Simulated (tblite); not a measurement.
**GFN1-xTB run of CH6O2Si2 (SMILES O[SiH2][SiH]1CO1)**

Wanted: a calculation of the kind “dissociation” of CH6O2Si2. 

The calculation is run with tblite 0.8.0.

3 further runs of the same task are left out: 2 that didn't finish, 1 set aside as unsound or not needed.

### Step 1. The system as given

CH6O2Si2 has 11 atoms, charge 0, and is taken as a singlet. SMILES: `O[SiH2][SiH]1CO1`. The coordinates come from a GFN2-xTB relaxation. This is one conformer, not always the lowest.

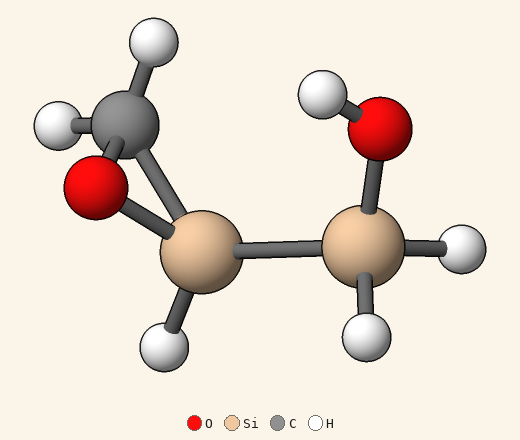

The structure, seen from a chosen angle (oxygen red, silicon light orange, carbon grey, hydrogen white).

### Step 2. A calculation of the kind “dissociation” at GFN1-xTB

Input file molecule.sdf:

```

     RDKit          3D

 11 11  0  0  0  0  0  0  0  0999 V2000
    0.0820    2.0702   -0.9760 O   0  0  0  0  0  0  0  0  0  0  0  0
    1.1527    1.2294   -0.0915 Si  0  0  0  0  0  4  0  0  0  0  0  0
    0.3116   -0.7850    0.5993 Si  0  0  2  0  0  4  0  0  0  0  0  0
   -1.1626   -1.5753   -0.1997 C   0  0  0  0  0  0  0  0  0  0  0  0
   -1.2956   -0.7556    1.0008 O   0  0  0  0  0  0  0  0  0  0  0  0
   -0.8264    2.1844   -0.7107 H   0  0  0  0  0  0  0  0  0  0  0  0
    1.5739    2.0394    1.0598 H   0  0  0  0  0  0  0  0  0  0  0  0
    2.2462    1.0799   -1.0452 H   0  0  0  0  0  0  0  0  0  0  0  0
    1.0418   -1.7511    1.4152 H   0  0  0  0  0  0  0  0  0  0  0  0
   -1.6798   -1.1348   -1.0415 H   0  0  0  0  0  0  0  0  0  0  0  0
   -1.4438   -2.6016   -0.0106 H   0  0  0  0  0  0  0  0  0  0  0  0
  2  1  1  0
  3  2  1  0
  4  3  1  0
  5  4  1  0
  5  3  1  0
  6  1  1  0
  7  2  1  0
  8  2  1  0
  3  9  1  1
 10  4  1  0
 11  4  1  0
M  END
$$$$
```

Input file calc.py:

```python
# GFN1-xTB bond snapping energies
import json
import numpy as np
from tblite.interface import Calculator
from rdkit import Chem

mol = Chem.MolFromMolFile("molecule.sdf", removeHs=False, sanitize=False)
symbols = [a.GetSymbol() for a in mol.GetAtoms()]
numbers = np.array([a.GetAtomicNum() for a in mol.GetAtoms()])
positions = mol.GetConformer().GetPositions() / 0.52917721

def run(atoms, charge, uhf):
    tb = Calculator("GFN1-xTB", numbers[atoms], positions[atoms], charge=charge, uhf=uhf)
    tb.set("verbosity", 0)
    tb.add("spin-polarization", 1.0)
    return tb.singlepoint()

wfn = run(list(range(len(numbers))), 0, 0)
a, b = [0, 1, 2, 3, 4, 5, 6, 7, 8, 10], [9]  # atoms on either side of the bond
channels = [[0, 1, 0, 1], [1, 0, -1, 0]]  # charge and unpaired electrons of a, then of b
print(f"whole molecule: E = {wfn.get('energy'):.8f} Eh")
print("fragment a:", " ".join(symbols[i] for i in a), "  fragment b:", " ".join(symbols[i] for i in b))
de = []
for qa, na, qb, nb in channels:
    ea, eb = run(a, qa, na).get("energy"), run(b, qb, nb).get("energy")
    de.append(float(ea + eb - wfn.get("energy")))
    print(f"a({qa:+d}, {na}) + b({qb:+d}, {nb}): E(a) = {ea:.6f}, E(b) = {eb:.6f} Eh, snapping energy {de[-1] * 27.211386:.3f} eV")
out = {k: np.asarray(wfn.get(k)).tolist() for k in ("energy", "gradient", "charges", "dipole", "orbital-energies", "orbital-occupations")}
out.update(symbols=symbols, positions=(positions * 0.529177210903).tolist(), snap=de)
json.dump(out, open("results.json", "w"))
```

On the command line:

```console
$ python calc.py
```

The program printed:

```text
whole molecule: E = -18.54181489 Eh
fragment a: O Si Si C O H H H H H   fragment b: H
a(+0, 1) + b(+0, 1): E(a) = -17.925499, E(b) = -0.437242 Eh, snapping energy 4.873 eV
a(+1, 0) + b(-1, 0): E(a) = -17.442999, E(b) = -0.567809 Eh, snapping energy 14.449 eV
```

Run time: 0.94 s. Hardware: 1 thread of Intel Xeon at 2.50GHz (Skylake/Cascade Lake), shared host.

### Step 3. Summary of results

At GFN1-xTB:

| quantity | value |
| --- | --- |
| total energy | -18.54181 Eh |
| dipole moment | 0.72 D |
| HOMO energy | -10.77 eV |
| LUMO energy | -6.83 eV |
| HOMO–LUMO gap | 3.95 eV |
| largest force on an atom | 1.276 eV/Å |

What this shows: Mulliken charges run from -0.50 on O1 to +0.38 on H6. The largest force is 1.28 eV/Å: the shape isn't a stationary point for this species at this level.
